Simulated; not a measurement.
## Molecular dynamics of CH₈OSSi₂ (part 1 of 2)

- system: CH₈OSSi₂
- method: RKS BHLYP-D4/def2-SVP

It belongs to a series of runs on one base structure; here: dynamics from the highest image of the converged band. Figures and captions count atoms from 1; the log counts them from 0 in places.

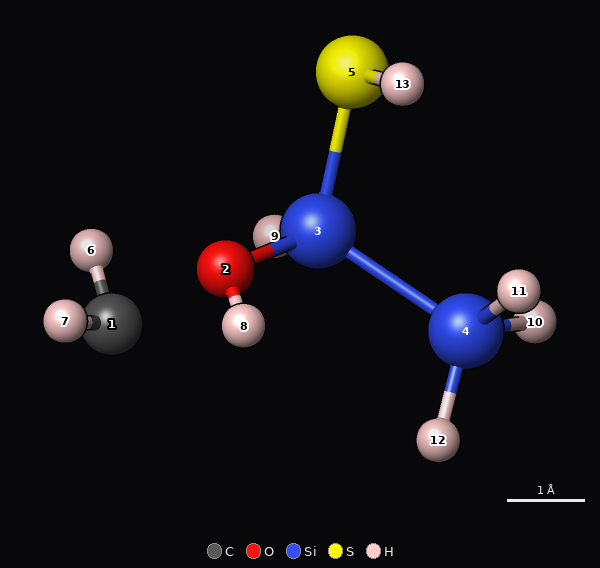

Figure 1. The starting structure (ball-and-stick view, seen on its broad side; atoms are numbered from 1 in the order of the input).

### Key numbers

- outcome: finished
- mean temperature over the second half: 172 K
- trajectory: 129 steps, 64.5 fs
- ensemble: nve
- temperature in the input: 300.0 K
- time step: 0.5 fs
- potential energy (last step): −29790.0496 eV
- mean-field energy (last step): −29789.6208 eV
- largest force (length of the vector) (last step): 1.501 eV/Å
- hardware: 2 threads of Intel Xeon (Sapphire Rapids), 16 GiB of memory available, shared host
- wall time: 6.4 min (CPU time 13 min)
- peak memory: 0.32 GiB

### Notes

So short a trajectory is not equilibrated.

### Input file
```yaml
crystal:
  periodic: [false, false, false]
  atoms:
    - { symbol: C, position_ang: [-1.3863, 1.498769, 1.756923] }
    - { symbol: O, position_ang: [-0.016251, 0.377798, 1.221156] }
    - { symbol: Si, position_ang: [0.254245, 0.438813, -0.463907] }
    - { symbol: Si, position_ang: [-0.211919, -1.67294, -1.36627] }
    - { symbol: S, position_ang: [2.281707, 0.974703, -0.847419] }
    - { symbol: H, position_ang: [-0.833979, 2.410808, 1.468972] }
    - { symbol: H, position_ang: [-1.114241, 1.39701, 2.822121] }
    - { symbol: H, position_ang: [-0.350234, -0.453717, 1.557362] }
    - { symbol: H, position_ang: [-0.534582, 1.551004, -1.007546] }
    - { symbol: H, position_ang: [-0.374833, -1.54699, -2.831515] }
    - { symbol: H, position_ang: [0.93282, -2.567258, -1.067745] }
    - { symbol: H, position_ang: [-1.438701, -2.245957, -0.7635] }
    - { symbol: H, position_ang: [2.812467, -0.196742, -0.463831] }
basis:
  gaussian: { orbitals: def2-SVP }
hamiltonian:
  xc: { name: BHLYP }
  dispersion: d4
md:
  timestep: 0.5
  n_steps: 129
  ensemble: nve
  temperature: 300.0
  initial_velocities: maxwell_boltzmann
  seed: 10526
```

Launch command:
```bash
dft run input.yaml --threads 2 --pin off --max-ram 3072MiB --backend cpu --events-out ev --progress --plain --runs-dir out
```

### Log
```
Engine: dft, x86_64-unknown-linux-gnu
Functional definition: BHLYP
  parameter a = 0.5
  exchange = (1 - a)*b88_x + a*exact_x
  correlation = lyp_c
1263 factors; integrals over basis functions are off by at most 4.7e-4 eV
mean field evaluation 1: about -29786.8512 eV, gradient 3.5e1 eV
mean field evaluation 2: about -29787.6171 eV, gradient 3.3e1 eV
mean field evaluation 4: about -29789.7073 eV, gradient 1.5e0 eV
mean field evaluation 8: about -29789.7452 eV, gradient 6.4e-2 eV
mean field evaluation 16: about -29789.7452 eV, gradient 7.7e-5 eV
mean field -29789.74524351 eV, -1094.7529454845 hartree, gradient 1.8e-5 eV, S^2 0.000000; 0 other end points of the search recorded, 0 dependent functions left out
the calculation of the forces begins
reference -29789.74543650 eV, -1094.7529525769 hartree; 33, 33 occupied and 89, 89 virtual orbitals, 1263 factors
md step     0: t =     0.00 fs  T =   300.0 K  F+E_penalty+E_count = -29790.18027858 eV  E_kin = 0.426558 eV  conserved = -29789.75372059 eV  (29 SCF iters)
these checks for a lower state are left out or cut short: starts, cluster_reference, orbital_swaps, neighbouring_geometries, increment
1263 factors; integrals over basis functions are off by at most 4.7e-4 eV
mean field -29789.73916202 eV, -1094.7527219937 hartree, gradient 1.2e-5 eV, S^2 0.000000; 0 other end points of the search recorded, 0 dependent functions left out
the calculation of the forces begins
reference -29789.73935511 eV, -1094.7527290896 hartree; 33, 33 occupied and 89, 89 virtual orbitals, 1263 factors
md step     1: t =     0.50 fs  T =   295.7 K  F+E_penalty+E_count = -29790.17408012 eV  E_kin = 0.420468 eV  conserved = -29789.75361163 eV  (34 SCF iters, 3 dispersion substeps)
[... from here on the SCF iterations and repeated set-up lines of each step are left out, up to the last step ...]
md step     2: t =     1.00 fs  T =   284.0 K  F+E_penalty+E_count = -29790.15711190 eV  E_kin = 0.403744 eV  conserved = -29789.75336771 eV  (34 SCF iters, 3 dispersion substeps)
md step     3: t =     1.50 fs  T =   267.3 K  F+E_penalty+E_count = -29790.13309242 eV  E_kin = 0.380025 eV  conserved = -29789.75306778 eV  (34 SCF iters, 3 dispersion substeps)
md step     4: t =     2.00 fs  T =   248.9 K  F+E_penalty+E_count = -29790.10664403 eV  E_kin = 0.353840 eV  conserved = -29789.75280425 eV  (26 SCF iters, 3 dispersion substeps)
md step     5: t =     2.50 fs  T =   231.5 K  F+E_penalty+E_count = -29790.08186616 eV  E_kin = 0.329225 eV  conserved = -29789.75264111 eV  (26 SCF iters, 3 dispersion substeps)
md step     6: t =     3.00 fs  T =   217.1 K  F+E_penalty+E_count = -29790.06134194 eV  E_kin = 0.308755 eV  conserved = -29789.75258728 eV  (27 SCF iters, 3 dispersion substeps)
md step     7: t =     3.50 fs  T =   206.3 K  F+E_penalty+E_count = -29790.04596943 eV  E_kin = 0.293363 eV  conserved = -29789.75260615 eV  (27 SCF iters, 3 dispersion substeps)
md step     8: t =     4.00 fs  T =   198.9 K  F+E_penalty+E_count = -29790.03549721 eV  E_kin = 0.282849 eV  conserved = -29789.75264862 eV  (27 SCF iters, 3 dispersion substeps)
md step     9: t =     4.50 fs  T =   194.5 K  F+E_penalty+E_count = -29790.02926752 eV  E_kin = 0.276582 eV  conserved = -29789.75268513 eV  (27 SCF iters, 3 dispersion substeps)
md step    10: t =     5.00 fs  T =   192.7 K  F+E_penalty+E_count = -29790.02668461 eV  E_kin = 0.273969 eV  conserved = -29789.75271546 eV  (27 SCF iters, 3 dispersion substeps)
md step    11: t =     5.50 fs  T =   193.0 K  F+E_penalty+E_count = -29790.02723983 eV  E_kin = 0.274481 eV  conserved = -29789.75275860 eV  (27 SCF iters, 3 dispersion substeps)
md step    12: t =     6.00 fs  T =   195.1 K  F+E_penalty+E_count = -29790.03023096 eV  E_kin = 0.277395 eV  conserved = -29789.75283626 eV  (27 SCF iters, 3 dispersion substeps)
md step    13: t =     6.50 fs  T =   198.0 K  F+E_penalty+E_count = -29790.03443649 eV  E_kin = 0.281478 eV  conserved = -29789.75295811 eV  (27 SCF iters, 3 dispersion substeps)
md step    14: t =     7.00 fs  T =   200.3 K  F+E_penalty+E_count = -29790.03797835 eV  E_kin = 0.284865 eV  conserved = -29789.75311289 eV  (27 SCF iters, 3 dispersion substeps)
md step    15: t =     7.50 fs  T =   200.6 K  F+E_penalty+E_count = -29790.03850832 eV  E_kin = 0.285241 eV  conserved = -29789.75326734 eV  (27 SCF iters, 3 dispersion substeps)
md step    16: t =     8.00 fs  T =   197.2 K  F+E_penalty+E_count = -29790.03373836 eV  E_kin = 0.280366 eV  conserved = -29789.75337215 eV  (34 SCF iters, 3 dispersion substeps)
md step    17: t =     8.50 fs  T =   189.1 K  F+E_penalty+E_count = -29790.02221127 eV  E_kin = 0.268833 eV  conserved = -29789.75337782 eV  (34 SCF iters, 3 dispersion substeps)
md step    18: t =     9.00 fs  T =   176.4 K  F+E_penalty+E_count = -29790.00405947 eV  E_kin = 0.250804 eV  conserved = -29789.75325594 eV  (26 SCF iters, 3 dispersion substeps)
md step    19: t =     9.50 fs  T =   160.6 K  F+E_penalty+E_count = -29789.98139830 eV  E_kin = 0.228375 eV  conserved = -29789.75302282 eV  (25 SCF iters, 3 dispersion substeps)
md step    20: t =    10.00 fs  T =   144.4 K  F+E_penalty+E_count = -29789.95802698 eV  E_kin = 0.205283 eV  conserved = -29789.75274352 eV  (29 SCF iters, 3 dispersion substeps)
md step    21: t =    10.50 fs  T =   130.7 K  F+E_penalty+E_count = -29789.93839578 eV  E_kin = 0.185887 eV  conserved = -29789.75250845 eV  (25 SCF iters, 3 dispersion substeps)
md step    22: t =    11.00 fs  T =   122.2 K  F+E_penalty+E_count = -29789.92621134 eV  E_kin = 0.173819 eV  conserved = -29789.75239187 eV  (25 SCF iters, 3 dispersion substeps)
md step    23: t =    11.50 fs  T =   120.2 K  F+E_penalty+E_count = -29789.92330611 eV  E_kin = 0.170887 eV  conserved = -29789.75241929 eV  (26 SCF iters, 3 dispersion substeps)
md step    24: t =    12.00 fs  T =   124.3 K  F+E_penalty+E_count = -29789.92925584 eV  E_kin = 0.176692 eV  conserved = -29789.75256338 eV  (26 SCF iters, 3 dispersion substeps)
md step    25: t =    12.50 fs  T =   132.9 K  F+E_penalty+E_count = -29789.94179952 eV  E_kin = 0.189034 eV  conserved = -29789.75276567 eV  (27 SCF iters, 3 dispersion substeps)
md step    26: t =    13.00 fs  T =   144.0 K  F+E_penalty+E_count = -29789.95773473 eV  E_kin = 0.204769 eV  conserved = -29789.75296597 eV  (27 SCF iters, 3 dispersion substeps)
md step    27: t =    13.50 fs  T =   155.2 K  F+E_penalty+E_count = -29789.97384575 eV  E_kin = 0.220723 eV  conserved = -29789.75312247 eV  (27 SCF iters, 3 dispersion substeps)
md step    28: t =    14.00 fs  T =   164.8 K  F+E_penalty+E_count = -29789.98754857 eV  E_kin = 0.234329 eV  conserved = -29789.75321947 eV  (27 SCF iters, 3 dispersion substeps)
md step    29: t =    14.50 fs  T =   171.5 K  F+E_penalty+E_count = -29789.99714383 eV  E_kin = 0.243882 eV  conserved = -29789.75326219 eV  (27 SCF iters, 3 dispersion substeps)
md step    30: t =    15.00 fs  T =   174.8 K  F+E_penalty+E_count = -29790.00175825 eV  E_kin = 0.248494 eV  conserved = -29789.75326437 eV  (27 SCF iters, 3 dispersion substeps)
md step    31: t =    15.50 fs  T =   174.4 K  F+E_penalty+E_count = -29790.00115785 eV  E_kin = 0.247921 eV  conserved = -29789.75323663 eV  (27 SCF iters, 3 dispersion substeps)
md step    32: t =    16.00 fs  T =   170.5 K  F+E_penalty+E_count = -29789.99561579 eV  E_kin = 0.242437 eV  conserved = -29789.75317923 eV  (26 SCF iters, 3 dispersion substeps)
md step    33: t =    16.50 fs  T =   163.8 K  F+E_penalty+E_count = -29789.98593448 eV  E_kin = 0.232852 eV  conserved = -29789.75308229 eV  (26 SCF iters, 3 dispersion substeps)
md step    34: t =    17.00 fs  T =   155.2 K  F+E_penalty+E_count = -29789.97358529 eV  E_kin = 0.220644 eV  conserved = -29789.75294151 eV  (25 SCF iters, 3 dispersion substeps)
md step    35: t =    17.50 fs  T =   146.3 K  F+E_penalty+E_count = -29789.96076617 eV  E_kin = 0.207996 eV  conserved = -29789.75277049 eV  (26 SCF iters, 3 dispersion substeps)
md step    36: t =    18.00 fs  T =   138.9 K  F+E_penalty+E_count = -29789.95015650 eV  E_kin = 0.197547 eV  conserved = -29789.75260921 eV  (25 SCF iters, 3 dispersion substeps)
md step    37: t =    18.50 fs  T =   134.9 K  F+E_penalty+E_count = -29789.94427592 eV  E_kin = 0.191765 eV  conserved = -29789.75251054 eV  (26 SCF iters, 3 dispersion substeps)
md step    38: t =    19.00 fs  T =   135.1 K  F+E_penalty+E_count = -29789.94466789 eV  E_kin = 0.192158 eV  conserved = -29789.75250943 eV  (26 SCF iters, 3 dispersion substeps)
md step    39: t =    19.50 fs  T =   139.8 K  F+E_penalty+E_count = -29789.95136011 eV  E_kin = 0.198759 eV  conserved = -29789.75260128 eV  (26 SCF iters, 3 dispersion substeps)
md step    40: t =    20.00 fs  T =   147.8 K  F+E_penalty+E_count = -29789.96293271 eV  E_kin = 0.210186 eV  conserved = -29789.75274635 eV  (26 SCF iters, 3 dispersion substeps)
md step    41: t =    20.50 fs  T =   157.7 K  F+E_penalty+E_count = -29789.97712069 eV  E_kin = 0.224222 eV  conserved = -29789.75289835 eV  (25 SCF iters, 3 dispersion substeps)
md step    42: t =    21.00 fs  T =   167.7 K  F+E_penalty+E_count = -29789.99153317 eV  E_kin = 0.238503 eV  conserved = -29789.75303028 eV  (26 SCF iters, 3 dispersion substeps)
md step    43: t =    21.50 fs  T =   176.5 K  F+E_penalty+E_count = -29790.00410013 eV  E_kin = 0.250961 eV  conserved = -29789.75313891 eV  (29 SCF iters, 3 dispersion substeps)
md step    44: t =    22.00 fs  T =   182.8 K  F+E_penalty+E_count = -29790.01315897 eV  E_kin = 0.259928 eV  conserved = -29789.75323067 eV  (26 SCF iters, 3 dispersion substeps)
md step    45: t =    22.50 fs  T =   185.7 K  F+E_penalty+E_count = -29790.01736864 eV  E_kin = 0.264062 eV  conserved = -29789.75330639 eV  (27 SCF iters, 3 dispersion substeps)
md step    46: t =    23.00 fs  T =   184.5 K  F+E_penalty+E_count = -29790.01569647 eV  E_kin = 0.262343 eV  conserved = -29789.75335335 eV  (27 SCF iters, 3 dispersion substeps)
md step    47: t =    23.50 fs  T =   178.8 K  F+E_penalty+E_count = -29790.00760951 eV  E_kin = 0.254265 eV  conserved = -29789.75334483 eV  (34 SCF iters, 3 dispersion substeps)
md step    48: t =    24.00 fs  T =   168.9 K  F+E_penalty+E_count = -29789.99344882 eV  E_kin = 0.240193 eV  conserved = -29789.75325541 eV  (34 SCF iters, 3 dispersion substeps)
md step    49: t =    24.50 fs  T =   155.9 K  F+E_penalty+E_count = -29789.97480248 eV  E_kin = 0.221728 eV  conserved = -29789.75307445 eV  (34 SCF iters, 3 dispersion substeps)
md step    50: t =    25.00 fs  T =   141.9 K  F+E_penalty+E_count = -29789.95464036 eV  E_kin = 0.201817 eV  conserved = -29789.75282305 eV  (26 SCF iters, 3 dispersion substeps)
md step    51: t =    25.50 fs  T =   129.7 K  F+E_penalty+E_count = -29789.93697061 eV  E_kin = 0.184411 eV  conserved = -29789.75255922 eV  (27 SCF iters, 3 dispersion substeps)
md step    52: t =    26.00 fs  T =   122.1 K  F+E_penalty+E_count = -29789.92593050 eV  E_kin = 0.173563 eV  conserved = -29789.75236775 eV  (27 SCF iters, 3 dispersion substeps)
md step    53: t =    26.50 fs  T =   121.1 K  F+E_penalty+E_count = -29789.92448659 eV  E_kin = 0.172159 eV  conserved = -29789.75232766 eV  (27 SCF iters, 3 dispersion substeps)
md step    54: t =    27.00 fs  T =   127.1 K  F+E_penalty+E_count = -29789.93323320 eV  E_kin = 0.180762 eV  conserved = -29789.75247126 eV  (27 SCF iters, 3 dispersion substeps)
md step    55: t =    27.50 fs  T =   138.7 K  F+E_penalty+E_count = -29789.94990513 eV  E_kin = 0.197146 eV  conserved = -29789.75275884 eV  (27 SCF iters, 3 dispersion substeps)
md step    56: t =    28.00 fs  T =   152.5 K  F+E_penalty+E_count = -29789.96997935 eV  E_kin = 0.216888 eV  conserved = -29789.75309166 eV  (26 SCF iters, 3 dispersion substeps)
md step    57: t =    28.50 fs  T =   165.1 K  F+E_penalty+E_count = -29789.98817697 eV  E_kin = 0.234819 eV  conserved = -29789.75335835 eV  (26 SCF iters, 3 dispersion substeps)
md step    58: t =    29.00 fs  T =   173.5 K  F+E_penalty+E_count = -29790.00017543 eV  E_kin = 0.246690 eV  conserved = -29789.75348546 eV  (34 SCF iters, 3 dispersion substeps)
md step    59: t =    29.50 fs  T =   176.0 K  F+E_penalty+E_count = -29790.00377475 eV  E_kin = 0.250315 eV  conserved = -29789.75345973 eV  (34 SCF iters, 3 dispersion substeps)
md step    60: t =    30.00 fs  T =   172.9 K  F+E_penalty+E_count = -29789.99915239 eV  E_kin = 0.245834 eV  conserved = -29789.75331835 eV  (34 SCF iters, 3 dispersion substeps)
md step    61: t =    30.50 fs  T =   165.4 K  F+E_penalty+E_count = -29789.98833127 eV  E_kin = 0.235209 eV  conserved = -29789.75312213 eV  (26 SCF iters, 3 dispersion substeps)
md step    62: t =    31.00 fs  T =   155.7 K  F+E_penalty+E_count = -29789.97426030 eV  E_kin = 0.221333 eV  conserved = -29789.75292716 eV  (27 SCF iters, 3 dispersion substeps)
md step    63: t =    31.50 fs  T =   145.7 K  F+E_penalty+E_count = -29789.95991865 eV  E_kin = 0.207146 eV  conserved = -29789.75277259 eV  (27 SCF iters, 3 dispersion substeps)
md step    64: t =    32.00 fs  T =   137.2 K  F+E_penalty+E_count = -29789.94768928 eV  E_kin = 0.195015 eV  conserved = -29789.75267427 eV  (29 SCF iters, 3 dispersion substeps)
md step    65: t =    32.50 fs  T =   131.2 K  F+E_penalty+E_count = -29789.93910320 eV  E_kin = 0.186478 eV  conserved = -29789.75262543 eV  (27 SCF iters, 3 dispersion substeps)
md step    66: t =    33.00 fs  T =   128.2 K  F+E_penalty+E_count = -29789.93492979 eV  E_kin = 0.182324 eV  conserved = -29789.75260570 eV  (26 SCF iters, 3 dispersion substeps)
md step    67: t =    33.50 fs  T =   128.6 K  F+E_penalty+E_count = -29789.93548212 eV  E_kin = 0.182888 eV  conserved = -29789.75259459 eV  (26 SCF iters, 3 dispersion substeps)
md step    68: t =    34.00 fs  T =   132.5 K  F+E_penalty+E_count = -29789.94092143 eV  E_kin = 0.188334 eV  conserved = -29789.75258784 eV  (26 SCF iters, 3 dispersion substeps)
md step    69: t =    34.50 fs  T =   139.8 K  F+E_penalty+E_count = -29789.95131378 eV  E_kin = 0.198708 eV  conserved = -29789.75260592 eV  (25 SCF iters, 3 dispersion substeps)
md step    70: t =    35.00 fs  T =   150.2 K  F+E_penalty+E_count = -29789.96631358 eV  E_kin = 0.213629 eV  conserved = -29789.75268470 eV  (27 SCF iters, 3 dispersion substeps)
md step    71: t =    35.50 fs  T =   163.0 K  F+E_penalty+E_count = -29789.98462956 eV  E_kin = 0.231781 eV  conserved = -29789.75284838 eV  (27 SCF iters, 3 dispersion substeps)
md step    72: t =    36.00 fs  T =   176.3 K  F+E_penalty+E_count = -29790.00369219 eV  E_kin = 0.250611 eV  conserved = -29789.75308112 eV  (34 SCF iters, 3 dispersion substeps)
md step    73: t =    36.50 fs  T =   187.5 K  F+E_penalty+E_count = -29790.01992737 eV  E_kin = 0.266604 eV  conserved = -29789.75332324 eV  (34 SCF iters, 3 dispersion substeps)
md step    74: t =    37.00 fs  T =   194.2 K  F+E_penalty+E_count = -29790.02967644 eV  E_kin = 0.276178 eV  conserved = -29789.75349874 eV  (34 SCF iters, 3 dispersion substeps)
md step    75: t =    37.50 fs  T =   194.7 K  F+E_penalty+E_count = -29790.03037317 eV  E_kin = 0.276824 eV  conserved = -29789.75354878 eV  (34 SCF iters, 3 dispersion substeps)
md step    76: t =    38.00 fs  T =   188.5 K  F+E_penalty+E_count = -29790.02145854 eV  E_kin = 0.268007 eV  conserved = -29789.75345134 eV  (34 SCF iters, 3 dispersion substeps)
md step    77: t =    38.50 fs  T =   176.9 K  F+E_penalty+E_count = -29790.00470283 eV  E_kin = 0.251477 eV  conserved = -29789.75322592 eV  (34 SCF iters, 3 dispersion substeps)
md step    78: t =    39.00 fs  T =   162.4 K  F+E_penalty+E_count = -29789.98386864 eV  E_kin = 0.230942 eV  conserved = -29789.75292651 eV  (34 SCF iters, 3 dispersion substeps)
md step    79: t =    39.50 fs  T =   148.5 K  F+E_penalty+E_count = -29789.96382380 eV  E_kin = 0.211193 eV  conserved = -29789.75263093 eV  (26 SCF iters, 3 dispersion substeps)
md step    80: t =    40.00 fs  T =   138.5 K  F+E_penalty+E_count = -29789.94929536 eV  E_kin = 0.196872 eV  conserved = -29789.75242351 eV  (26 SCF iters, 3 dispersion substeps)
md step    81: t =    40.50 fs  T =   134.5 K  F+E_penalty+E_count = -29789.94355527 eV  E_kin = 0.191187 eV  conserved = -29789.75236848 eV  (26 SCF iters, 3 dispersion substeps)
md step    82: t =    41.00 fs  T =   137.1 K  F+E_penalty+E_count = -29789.94745047 eV  E_kin = 0.194968 eV  conserved = -29789.75248212 eV  (27 SCF iters, 3 dispersion substeps)
md step    83: t =    41.50 fs  T =   145.2 K  F+E_penalty+E_count = -29789.95918858 eV  E_kin = 0.206470 eV  conserved = -29789.75271906 eV  (27 SCF iters, 3 dispersion substeps)
md step    84: t =    42.00 fs  T =   156.2 K  F+E_penalty+E_count = -29789.97504562 eV  E_kin = 0.222055 eV  conserved = -29789.75299099 eV  (29 SCF iters, 3 dispersion substeps)
md step    85: t =    42.50 fs  T =   167.0 K  F+E_penalty+E_count = -29789.99070909 eV  E_kin = 0.237499 eV  conserved = -29789.75321055 eV  (34 SCF iters, 3 dispersion substeps)
md step    86: t =    43.00 fs  T =   175.3 K  F+E_penalty+E_count = -29790.00261380 eV  E_kin = 0.249283 eV  conserved = -29789.75333052 eV  (34 SCF iters, 3 dispersion substeps)
md step    87: t =    43.50 fs  T =   179.6 K  F+E_penalty+E_count = -29790.00867701 eV  E_kin = 0.255322 eV  conserved = -29789.75335495 eV  (34 SCF iters, 3 dispersion substeps)
md step    88: t =    44.00 fs  T =   179.3 K  F+E_penalty+E_count = -29790.00827877 eV  E_kin = 0.254963 eV  conserved = -29789.75331557 eV  (34 SCF iters, 3 dispersion substeps)
md step    89: t =    44.50 fs  T =   174.8 K  F+E_penalty+E_count = -29790.00182940 eV  E_kin = 0.248591 eV  conserved = -29789.75323845 eV  (34 SCF iters, 3 dispersion substeps)
md step    90: t =    45.00 fs  T =   166.9 K  F+E_penalty+E_count = -29789.99039443 eV  E_kin = 0.237262 eV  conserved = -29789.75313287 eV  (34 SCF iters, 3 dispersion substeps)
md step    91: t =    45.50 fs  T =   156.5 K  F+E_penalty+E_count = -29789.97555500 eV  E_kin = 0.222555 eV  conserved = -29789.75300026 eV  (34 SCF iters, 3 dispersion substeps)
md step    92: t =    46.00 fs  T =   145.2 K  F+E_penalty+E_count = -29789.95935862 eV  E_kin = 0.206507 eV  conserved = -29789.75285197 eV  (34 SCF iters, 3 dispersion substeps)
md step    93: t =    46.50 fs  T =   134.6 K  F+E_penalty+E_count = -29789.94413298 eV  E_kin = 0.191422 eV  conserved = -29789.75271102 eV  (34 SCF iters, 3 dispersion substeps)
md step    94: t =    47.00 fs  T =   126.3 K  F+E_penalty+E_count = -29789.93211924 eV  E_kin = 0.179516 eV  conserved = -29789.75260335 eV  (34 SCF iters, 3 dispersion substeps)
md step    95: t =    47.50 fs  T =   121.3 K  F+E_penalty+E_count = -29789.92504608 eV  E_kin = 0.172497 eV  conserved = -29789.75254877 eV  (27 SCF iters, 3 dispersion substeps)
md step    96: t =    48.00 fs  T =   120.4 K  F+E_penalty+E_count = -29789.92379781 eV  E_kin = 0.171243 eV  conserved = -29789.75255511 eV  (27 SCF iters, 3 dispersion substeps)
```
